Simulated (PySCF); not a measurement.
# Spin–spin coupling calculation of C3H7NOSi2

System: C3H7NOSi2.
Method: wB97X/MINI indirect spin-spin coupling, non-relativistic, gas phase (PySCF 2.14.0).

Some settings of this run were made unusual or wrong on purpose. The geometry comes from this level: GFN2-xTB.

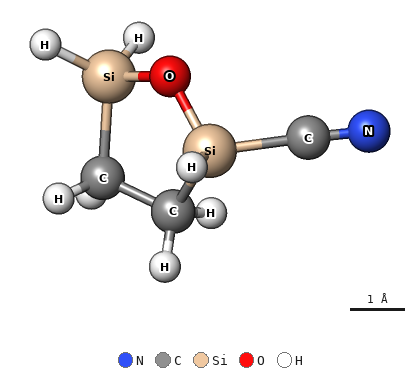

*The structure (ball-and-stick view, seen at a tilt).*

Bond lengths as drawn: C–C 1.54 Å, C–H 1.09 Å, C–N 1.14 Å, C–Si 1.87 to 1.91 Å, H–Si 1.46 Å and O–Si 1.63 to 1.65 Å.

Input file
```
{"job": {"kind": "j", "xc": "wB97X", "basis": "MINI", "scf": {"conv": 1e-15, "guess": "random", "max_cycle": 96}}, "charge": 0, "multiplicity": 1}
N      3.281069     1.994241    -0.501460
C      2.471070     1.311628    -0.067302
Si     1.189953     0.151870     0.638515
C      0.365006    -0.888665    -0.730699
C     -1.143151    -0.918381    -0.425280
Si    -1.592519     0.694563     0.498128
O     -0.098630     1.041680     1.098650
H      1.723897    -0.533733     1.808881
H      0.526988    -0.405296    -1.697459
H      0.762979    -1.899191    -0.822211
H     -1.355937    -1.769192     0.226190
H     -1.716806    -1.081989    -1.337377
H     -2.446218     0.500004     1.661652
H     -1.968378     1.801989    -0.372394
```

The first line tells a small driver script what to run in PySCF; the rest is the geometry in Å.

Hardware: 1 CPU thread, shared host.

Command:
```bash
OMP_NUM_THREADS=1 python <driver script> task.json out
```

What the program printed
```
start from random orthonormal orbitals
final grid: 117280 points
cycle   1  E = -802.6675521885  dE = -1.273e+02  |g| = 3.209e+00  |ddm| = 2.284e+01
cycle   2  E = -774.2306750564  dE =  2.844e+01  |g| = 4.113e+00  |ddm| = 2.535e+01
cycle   3  E = -815.6825269568  dE = -4.145e+01  |g| = 2.401e+00  |ddm| = 2.300e+01
cycle   4  E = -819.0927697623  dE = -3.410e+00  |g| = 2.005e+00  |ddm| = 7.968e+00
cycle   5  E = -822.0990767124  dE = -3.006e+00  |g| = 9.619e-01  |ddm| = 6.091e+00
cycle   6  E = -822.3567783304  dE = -2.577e-01  |g| = 3.714e-01  |ddm| = 1.557e+00
cycle   7  E = -822.3966764618  dE = -3.990e-02  |g| = 6.679e-02  |ddm| = 6.066e-01
cycle   8  E = -822.3982542546  dE = -1.578e-03  |g| = 2.728e-02  |ddm| = 1.263e-01
cycle   9  E = -822.3984206084  dE = -1.664e-04  |g| = 1.764e-02  |ddm| = 6.275e-02
cycle  10  E = -822.3985098570  dE = -8.925e-05  |g| = 9.439e-03  |ddm| = 2.414e-02
[... 49 cycles left out ...]
cycle  60  E = -822.3985501343  dE = -2.274e-13  |g| = 2.064e-11  |ddm| = 2.564e-11
cycle  61  E = -822.3985501343  dE = -4.547e-13  |g| = 1.749e-11  |ddm| = 2.348e-11
cycle  62  E = -822.3985501343  dE = -1.137e-12  |g| = 2.374e-11  |ddm| = 1.620e-11
cycle  63  E = -822.3985501343  dE =  2.274e-13  |g| = 2.512e-11  |ddm| = 9.824e-12
cycle  64  E = -822.3985501343  dE = -1.819e-12  |g| = 2.065e-11  |ddm| = 9.210e-12
cycle  65  E = -822.3985501343  dE =  1.364e-12  |g| = 1.306e-11  |ddm| = 1.106e-11
cycle  66  E = -822.3985501343  dE = -2.046e-12  |g| = 7.303e-12  |ddm| = 1.122e-11
cycle  67  E = -822.3985501343  dE =  1.819e-12  |g| = 8.968e-12  |ddm| = 9.336e-12
cycle  68  E = -822.3985501343  dE =  4.547e-13  |g| = 1.175e-11  |ddm| = 6.132e-12
cycle  69  E = -822.3985501343  dE =  0.000e+00  |g| = 1.144e-11  |ddm| = 3.780e-12
converged SCF energy = -822.3985501343

Indirect spin-spin couplings (Hz)
  i      j    bonds     total        FC       PSO       DSO        SD
  0 N    1 C    1     -0.362     2.345     1.577    -0.051    -4.234
  0 N    2 Si   2     -1.803    -2.243     0.247    -0.025     0.217
  0 N    3 C    3     -0.069    -0.135     0.042     0.017     0.007
  0 N    6 O    3     -0.126     0.065    -0.176    -0.010    -0.005
  0 N    7 H    3     -0.113    -0.306     0.052     0.121     0.020
  0 N    8 H    4      0.178     0.037     0.157     0.010    -0.026
  0 N    9 H    4      0.182     0.011     0.073     0.082     0.015
  1 C    2 Si   1    -42.941   -43.946     1.554    -0.152    -0.397
  1 C    3 C    2      3.066     2.990     0.052     0.024         -
  1 C    4 C    3      0.420     0.428     0.028    -0.037         -
  1 C    5 Si   3     -2.127    -2.147    -0.016     0.030     0.005
  1 C    6 O    2     -6.216    -6.154    -0.042    -0.020         -
  1 C    7 H    2     11.993    11.883     0.150    -0.040         -
  1 C    8 H    3      1.053     0.685     0.101     0.267         -
  1 C    9 H    3      0.333     0.301     0.121    -0.089         -
  1 C   10 H    4     -0.246    -0.110     0.107    -0.243         -
  1 C   12 H    4      0.734     0.912     0.077    -0.255         -
  1 C   13 H    4     -0.253    -0.303     0.059    -0.010         -
  2 Si   3 C    1    -33.938   -34.584     1.731    -0.128    -0.957
  2 Si   4 C    2     -0.018    -0.300     0.274    -0.025     0.033
  2 Si   5 Si   2     -3.440    -3.349    -0.070    -0.021     0.000
  2 Si   6 O    1    -13.389    -6.198    -7.410     0.089     0.130
  2 Si   7 H    1   -146.494  -146.674     0.949    -0.561    -0.207
  2 Si   8 H    2      6.275     6.244     0.096    -0.038    -0.027
  2 Si   9 H    2      4.200     4.251     0.067     0.013    -0.130
  2 Si  10 H    3      0.053    -0.094     0.086     0.023     0.037
  2 Si  11 H    3     -6.158    -6.369    -0.045     0.242     0.015
  2 Si  12 H    3     -5.129    -5.422     0.062     0.253    -0.022
  2 Si  13 H    3     -1.321    -1.632     0.094     0.213     0.004
  3 C    4 C    1     21.219    21.952    -0.978     0.244         -
  3 C    5 Si   2      0.592     0.310     0.263    -0.017     0.036
  3 C    6 O    2      0.684     0.274     0.424    -0.014         -
  3 C    7 H    2      5.964     6.164     0.010    -0.209         -
  3 C    8 H    1     67.100    65.886     0.054     1.160         -
  3 C    9 H    1     70.939    69.796     0.031     1.112         -
  3 C   10 H    2     -2.996    -2.886    -0.135     0.024         -
  3 C   11 H    2     -3.215    -3.104    -0.078    -0.033         -
  3 C   12 H    3      0.714     1.009     0.043    -0.339         -
  3 C   13 H    3     -0.338    -0.224     0.012    -0.126         -
  4 C    5 Si   1    -27.894   -28.276     1.591    -0.113    -1.096
  4 C    6 O    2      0.502     0.173     0.343    -0.015         -
  4 C    7 H    3     -0.340    -0.191     0.015    -0.164         -
  4 C    8 H    2     -2.975    -2.867    -0.133     0.026         -
  4 C    9 H    2     -3.243    -3.120    -0.084    -0.039         -
  4 C   10 H    1     66.370    65.169     0.068     1.133         -
  4 C   11 H    1     70.991    69.870     0.029     1.092         -
  4 C   12 H    2      3.606     3.767     0.014    -0.175         -
  4 C   13 H    2      4.163     4.305     0.030    -0.172         -
  5 Si   6 O    1    -14.235    -8.265    -6.257     0.081     0.207
  5 Si   7 H    3     -2.652    -2.976     0.088     0.245    -0.009
  5 Si   8 H    3      0.079    -0.118     0.105     0.046     0.045
  5 Si   9 H    3     -5.270    -5.510    -0.026     0.258     0.007
  5 Si  10 H    2      5.860     5.689     0.190     0.004    -0.024
  5 Si  11 H    2      4.014     3.980     0.109     0.052    -0.127
  5 Si  12 H    1   -128.441  -128.910     1.110    -0.479    -0.162
  5 Si  13 H    1   -124.983  -125.462     1.130    -0.484    -0.168
  6 O    7 H    2     -8.182    -8.218    -0.018     0.054         -
  6 O    8 H    3      0.232     0.058     0.115     0.059         -
  6 O    9 H    3     -0.361    -0.725     0.161     0.202         -
  6 O   10 H    3      0.255     0.117     0.077     0.060         -
  6 O   11 H    3     -0.185    -0.532     0.147     0.201         -
  6 O   12 H    2     -8.409    -8.289    -0.149     0.030         -
  6 O   13 H    2     -6.605    -6.520    -0.126     0.041         -
  7 H    8 H    3      2.059     3.809     0.236    -1.987         -
  7 H    9 H    3      0.112     0.200    -0.026    -0.063         -
  7 H   11 H    4     -1.123     0.077     0.252    -1.452         -
  7 H   12 H    4     -1.048    -0.534     0.024    -0.538         -
  7 H   13 H    4     -0.313     1.231     0.145    -1.690         -
  8 H    9 H    2     -8.956    -8.257     0.592    -1.292         -
  8 H   10 H    3      4.311     5.980     0.476    -2.145         -
  8 H   11 H    3      4.159     3.732    -0.126     0.552         -
  8 H   12 H    4     -1.611    -0.165     0.216    -1.662         -
  9 H   10 H    3      4.191     3.774    -0.120     0.537         -
  9 H   11 H    3      0.019     0.582     0.172    -0.736         -
  9 H   12 H    4     -0.901     0.154     0.204    -1.259         -
  9 H   13 H    4     -1.211    -0.040     0.249    -1.420         -
 10 H   11 H    2     -9.040    -8.286     0.613    -1.368         -
 10 H   12 H    3      1.748     1.483    -0.108     0.372         -
 10 H   13 H    3      2.703     4.496     0.225    -2.017         -
 11 H   12 H    3     -0.752     0.345     0.147    -1.244         -
 11 H   13 H    3      0.602     0.643    -0.038    -0.004         -
 12 H   13 H    2     11.622    13.570     0.033    -1.981         -
```

Outcome

- outcome: converged
- total energy: −822.398550 hartree
- HOMO: −11.92 eV
- LUMO: 0.88 eV
- dipole moment: 4.31 D
- wall time: 20 s
- peak memory: 0.56 GiB

Diagnosis

Some settings of this run were drawn to be unusual or wrong. It converged; results that depend on the unusual settings are not reference values.

Hardware used: one thread of Arm Neoverse V2. The machine was shared with other jobs.
